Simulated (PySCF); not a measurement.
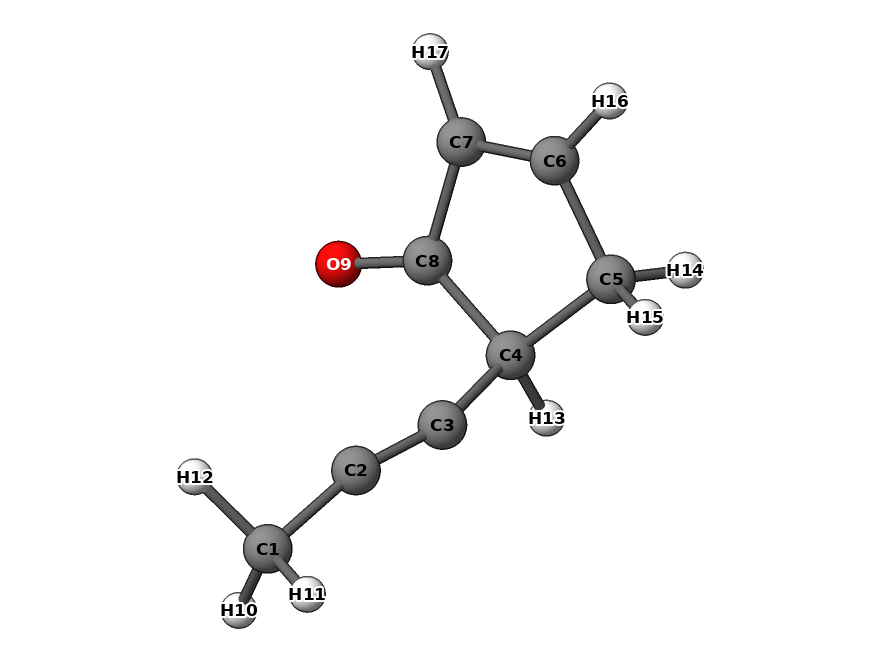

The questions are on isotropic NMR shieldings of the H atoms. Geometry: a frame of a GFN2-xTB molecular-dynamics simulation, not a minimum. Level of theory: GIAO PBE0/pcSseg-1 NMR shielding, non-relativistic, gas phase (PySCF 2.14.0).

Give the isotropic NMR shieldings of the H atoms atom by atom.

```
atom  σ (ppm)
 H10    27.33
 H11    29.50
 H12    26.75
 H13    28.51
 H14    28.88
 H15    27.96
 H16    24.37
 H17    23.89
```

Run time: the PBE0/pcSseg-1 NMR shielding run behind this (17 atoms in its input) took 78 s (wall time) on one thread (processor not recorded).
